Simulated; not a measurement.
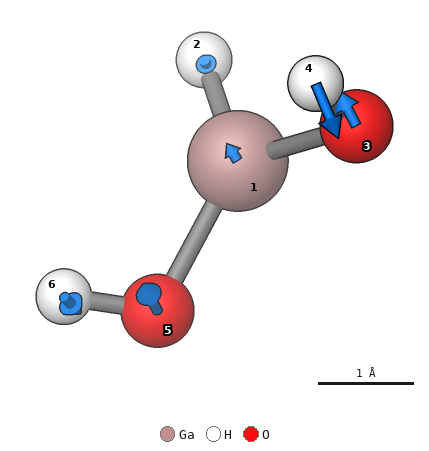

This is a relaxation of GaH$_{3}$O$_{2}$. The starting structure is drawn; blue arrows show the displacements, at their true length. The two geometries are superimposed by the best rigid fit.

A ball-and-stick model, seen from a free direction.

The run prepares the start of a later molecular dynamics calculation, from a guessed geometry.

All numbers below come from RKS B3LYP-D4/def2-SVP.

Input file:
```yaml
crystal:
  periodic: [false, false, false]
  atoms:
    - { symbol: Ga, position_ang: [0.0, 0.0, 0.0] }
    - { symbol: H, position_ang: [0.0, 0.0, 1.57] }
    - { symbol: O, position_ang: [1.5501, 0.0, -0.895] }
    - { symbol: H, position_ang: [1.85, -0.9519, -1.0499] }
    - { symbol: O, position_ang: [-1.5501, 0.0, -0.895] }
    - { symbol: H, position_ang: [-2.0598, -0.8467, -0.6865] }
basis:
  gaussian: { orbitals: def2-SVP }
hamiltonian:
  xc: b3lyp
  dispersion: d4
relax:
  f_tol: 0.02
  max_steps: 40
output:
  orbitals: {}
```

Run as
```bash
dft run input.yaml --threads 1 --pin off --max-ram 2048MiB --backend cpu --events-out ev --progress --plain --runs-dir out
```

What happened in the run?

After 6 geometry steps the energy has fallen by 0.529 eV. Largest force component: 1.8 eV/Å at the start, 0.015 eV/Å at the end. The largest move after the best rigid fit is that of H4, 0.64 Å. Largest moves by element: H 0.64 Å, O 0.60 Å, Ga 0.23 Å. Near-neighbour distances that change, for instance: O3–H4 1.010 → 0.967 Å, Ga1–H2 1.570 → 1.553 Å, Ga1–O3 1.790 → 1.783 Å. Bond angles that change, for instance: O3–Ga1–O5 120.0° → 112.9°, H2–Ga1–O5 120.0° → 126.5°, Ga1–O5–H6 109.5° → 115.0°. Among other motions, groups turn about Ga1–O3 by about 90°, Ga1–O5 by about 60°.

Run time: the B3LYP-D4/def2-SVP relaxation behind this (6 atoms in its input) needed 19 s of wall time on one thread of Arm Neoverse V1, with a peak memory of 0.15 GiB. The host was shared, and the program was a development build.
